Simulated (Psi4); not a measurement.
# Na$_{2}$H$_{2}$O$_{2}$: polarizability calculation

Na$_{2}$H$_{2}$O$_{2}$ ((NaOH)2 ring), computed with wB97X-D/def2-SVP, RKS (Psi4 1.11).

The geometry comes from this level: GFN2-xTB.

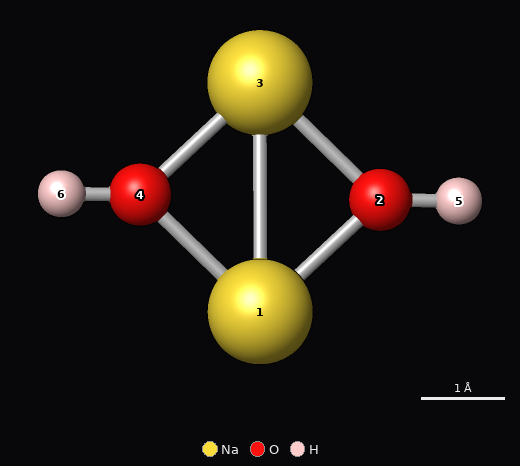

**Figure 1.** The structure as given in the input (ball-and-stick view, seen at a tilt; atoms are numbered from 1 in the order of the input). Sticks mark near contacts.

Results in brief

| quantity | value |
| --- | --- |
| outcome | converged |
| total energy | −476.041983 hartree |
| dispersion energy | −0.006063 hartree |
| basis functions | 68 |
| HOMO | −7.47 eV |
| LUMO | 0.85 eV |
| dipole moment | 0.02 D |
| hardware | 1 thread of Intel Xeon (Granite Rapids), 64 GiB of memory available, shared host |
| wall time | 20 s |
| peak memory | 0.81 GiB |

Input (job.dat)
```
memory 1600 mb

molecule molecule1 {
  0 1
  Na     1.25800958    -1.81837007    -1.42549600
  O      2.43974981     0.97785768     0.88849253
  Na    -1.26148667     1.81026314     1.43624855
  O     -2.43954194    -0.98320561    -0.88006435
  H      4.03456528     1.65574024     1.44977899
  H     -4.03129605    -1.64230428    -1.46894081
  units bohr
  symmetry c1
}

set basis def2-SVP
set reference rks
set puream true
set scf_type pk
set dft_radial_points 99
set dft_spherical_points 590

E, wfn = properties("wb97x-d", properties=['dipole_polarizabilities'], return_wfn=True)
```

Run as:
```bash
psi4 job.dat job.out -n 1
```

Output
```
Psi4 1.11 release

   => Loading Basis Set <=

    Name: DEF2-SVP
    Role: ORBITAL
    Keyword: BASIS

   => WB97X-D: Empirical Dispersion <=

    Chai and Head-Gordon Dispersion Correction

        s6 =       1.000000

         ---------------------------------------------------------
                                   SCF
                              RKS Reference
                        1 Threads,   1525 MiB Core
         ---------------------------------------------------------

  ==> Geometry <==

    Molecular point group: c1
    Full point group: C1

    Geometry (in Bohr), charge = 0, multiplicity = 1:

       Center              X                  Y                   Z               Mass
    ------------   -----------------  -----------------  -----------------  -----------------
         NA           1.258926224443    -1.815139777076    -1.430030535479    22.989769282000
         O            2.440666454443     0.981087972924     0.883957994521    15.994914619570
         NA          -1.260570025557     1.813493432924     1.431714014521    22.989769282000
         O           -2.438625295557    -0.979975317076    -0.884598885479    15.994914619570
         H            4.035481924443     1.658970532924     1.445244454521     1.007825032230
         H           -4.030379405557    -1.639073987076    -1.473475345479     1.007825032230

  Running in c1 symmetry.

  Rotational constants: A =      0.20853  B =      0.18901  C =      0.09915 [cm^-1]
  Rotational constants: A =   6251.43888  B =   5666.43536  C =   2972.30279 [MHz]
  Nuclear repulsion =  145.955098765008330

  Charge       = 0
  Multiplicity = 1
  Electrons    = 40
  Nalpha       = 20
  Nbeta        = 20

  ==> Algorithm <==

  SCF Algorithm Type is PK.
  DIIS enabled.
  MOM disabled.
  Fractional occupation disabled.
  Guess Type is SAD.
  Energy threshold   = 1.00e-06
  Density threshold  = 1.00e-06
  Integral threshold = 1.00e-12

  ==> Primary Basis <==

  Basis Set: DEF2-SVP
    Blend: DEF2-SVP
    Number of shells: 32
    Number of basis functions: 68
    Number of Cartesian functions: 72
    Spherical Harmonics?: true
    Max angular momentum: 2

  ==> DFT Potential <==

   => LibXC <=

    Version 7.1.2

   => Composite Functional: WB97X-D <=

    wB97X-D Hyb-GGA Exchange-Correlation Functional

    Deriv               =              1
    GGA                 =           TRUE
    Meta                =          FALSE

    Exchange Hybrid     =           TRUE
    MP2 Hybrid          =          FALSE

   => Exchange-Correlation Functionals <=

    1.0000   wB97X-D range-separated functional

   => Exact (HF) Exchange <=

    0.7780            HF,LR [omega = 0.2000]
    0.2220               HF

   => LibXC Density Thresholds  <==

    XC_HYB_GGA_XC_WB97X_D:  1.00E-14

   => Molecular Quadrature <=

    Radial Scheme          =       TREUTLER
    Pruning Scheme         =           NONE
    Nuclear Scheme         =       TREUTLER

    Blocking Scheme        =         OCTREE
    BS radius alpha        =              1
    Pruning alpha          =              1
    Radial Points          =             99
    Spherical Points       =            590
    Total Points           =         330663
    Total Blocks           =           2457
    Max Points             =            256
    Max Functions          =             66
    Weights Tolerance      =       1.00E-15

  ==> Integral Setup <==

  Using in-core PK algorithm.
   Calculation information:
      Number of atoms:                   6
      Number of AO shells:              32
      Number of primitives:             68
      Number of atomic orbitals:        72
      Number of basis functions:        68

      Integral cutoff                 1.00e-12
      Number of threads:                 1

  Performing in-core PK
  Using 8259093 doubles for integral storage.
  We computed 129854 shell quartets total.
  Whereas there are 139656 unique shell quartets.

  Computing range-separated integrals for PK
  We computed 129854 wK shell quartets total.
  Whereas there are 139656 wK unique shell quartets.

  ==> DiskJK: Disk-Based J/K Matrices <==

    J tasked:                  Yes
    K tasked:                  Yes
    wK tasked:                 Yes
    Omega:               2.000E-01
    Memory [MiB]:              626
    Schwarz Cutoff:          1E-12

  Cached 100.0% of DFT collocation blocks in 0.505 [GiB].

  Minimum eigenvalue in the overlap matrix is 1.0469098583E-02.
  Reciprocal condition number of the overlap matrix is 2.1271544562E-03.
    Using symmetric orthogonalization.

  ==> Pre-Iterations <==

  SCF Guess: Superposition of Atomic Densities via on-the-fly atomic UHF (no occupation information).

   -------------------------
    Irrep   Nso     Nmo
   -------------------------
     A         68      68
   -------------------------
    Total      68      68
   -------------------------

  ==> Iterations <==

                        Total Energy        Delta E     RMS |[F,P]|

   @RKS iter SAD:  -474.89745111267746   -4.74897e+02   0.00000e+00
   @RKS iter   1:  -475.54144376880731   -6.43993e-01   1.63311e-02 DIIS/ADIIS
   @RKS iter   2:  -474.85840307281086    6.83041e-01   2.47360e-02 DIIS/ADIIS
   @RKS iter   3:  -476.04093627117976   -1.18253e+00   6.08213e-04 DIIS/ADIIS
   @RKS iter   4:  -476.04187964511743   -9.43374e-04   2.13488e-04 DIIS/ADIIS
   @RKS iter   5:  -476.04197371772597   -9.40726e-05   6.20264e-05 DIIS
   @RKS iter   6:  -476.04198295339086   -9.23566e-06   1.12714e-05 DIIS
   @RKS iter   7:  -476.04198324091925   -2.87528e-07   7.31640e-06 DIIS
   @RKS iter   8:  -476.04198337027265   -1.29353e-07   7.52708e-07 DIIS
  Energy and wave function converged.

  ==> Post-Iterations <==

   Electrons on quadrature grid:
      Ntotal   =   39.9999974292 ; deviation = -2.571e-06

    Orbital Energies [Eh]
    ---------------------

    Doubly Occupied:

       1A    -38.506929     2A    -38.506775     3A    -19.124186
       4A    -19.124132     5A     -2.245502     6A     -2.244986
       7A     -1.170318     8A     -1.166263     9A     -1.165691
      10A     -1.164380    11A     -1.163035    12A     -1.161587
      13A     -0.917908    14A     -0.914068    15A     -0.443482
      16A     -0.416237    17A     -0.297925    18A     -0.287329
      19A     -0.287035    20A     -0.274454

    Virtual:

      21A      0.031248    22A      0.043418    23A      0.130061
      24A      0.137269    25A      0.143338    26A      0.143594
      27A      0.157276    28A      0.169339    29A      0.221521
      30A      0.263292    31A      0.269686    32A      0.274335
      33A      0.402779    34A      0.419123    35A      0.422687
      36A      0.433124    37A      0.452755    38A      0.493969
      39A      0.511849    40A      0.530046    41A      0.533732
      42A      0.568988    43A      0.848155    44A      0.871401
      45A      1.210279    46A      1.228992    47A      1.252309
      48A      1.288234    49A      1.291014    50A      1.366075
      51A      1.368096    52A      1.417858    53A      1.612733
      54A      1.663067    55A      1.663160    56A      1.675227
      57A      2.412050    58A      2.413984    59A      2.838995
      60A      2.859308    61A      2.873125    62A      2.875652
      63A      3.158946    64A      3.166246    65A      3.167624
      66A      3.169174    67A      3.891199    68A      3.936240

    Final Occupation by Irrep:
              A
    DOCC [    20 ]
    NA   [    20 ]
    NB   [    20 ]

  @RKS Final Energy:  -476.04198337027265

   => Energetics <=

    Nuclear Repulsion Energy =            145.9550987650083300
    One-Electron Energy =                -959.8830877401101134
    Two-Electron Energy =                 371.3800458291301538
    DFT Exchange-Correlation Energy =     -33.4879772557001303
    Empirical Dispersion Energy =          -0.0060629686008872
    VV10 Nonlocal Energy =                  0.0000000000000000
    Total Energy =                       -476.0419833702726464

Computation Completed

Properties will be evaluated at   0.000000,   0.000000,   0.000000 [a0]

Properties computed using the WB97X-D density matrix

 Multipole Moments:

 ------------------------------------------------------------------------------------
     Multipole            Electronic (a.u.)      Nuclear  (a.u.)        Total (a.u.)
 ------------------------------------------------------------------------------------

 L = 1.  Multiply by 2.5417464519 to convert [e a0] to [Debye]
 Dipole X            :         -0.0055828            0.0033500           -0.0022328
 Dipole Y            :         -0.0073260            0.0106880            0.0033620
 Dipole Z            :          0.0084811           -0.0148397           -0.0063586
 Magnitude           :                                                    0.0075313

 ------------------------------------------------------------------------------------

         ---------------------------------------------------------
                       CPSCF Linear Response Solver
         ---------------------------------------------------------

   ==> Requested Responses <==

    Dipole polarizabilities

   ==> Coupled-Perturbed RKS Solver <==

    Maxiter             =         100
    Convergence         =   1.000E-06
    Number of equations =           3
   -----------------------------------------------------
     Iter   Residual RMS      Max RMS  Remain  Time [s]
   -----------------------------------------------------
    Guess      1.992e+00    2.021e+00       3         1
        1      7.925e-01    8.196e-01       3         2
        2      2.982e-01    3.264e-01       3         3
        3      1.197e-01    1.283e-01       3         4
        4      2.248e-02    2.327e-02       3         5
        5      4.756e-03    4.962e-03       3         6
        6      9.842e-04    1.109e-03       3         8
        7      3.809e-04    5.121e-04       3         9
        8      1.331e-04    1.533e-04       3        10
        9      2.916e-05    3.682e-05       3        11
       10      3.885e-06    4.737e-06       3        12
       11      9.429e-07    1.188e-06       2        13
       12      3.433e-07    2.743e-07       0        14
   -----------------------------------------------------

    Solver has converged.

   ==> Response Properties <==

    => Dipole polarizabilities <=

              X          Y          Z
    ----- ---------- ---------- ----------
      X     27.62587   -5.07785   -4.19225
      Y     -5.07785   33.48328    3.47256
      Z     -4.19225    3.47256   31.65526

	total time  =         19 seconds =       0.32 minutes

    Psi4 run time: 0:00:19.41
```

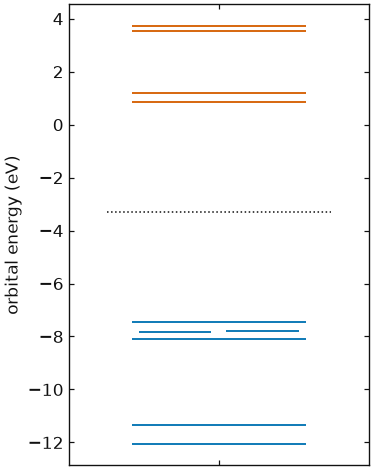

**Figure 2.** Orbital energies near the frontier; the dotted line parts filled from empty levels, and levels within 0.02 eV of each other stand side by side. Highest filled −7.47 eV, lowest empty 0.85 eV, 8.32 eV apart.
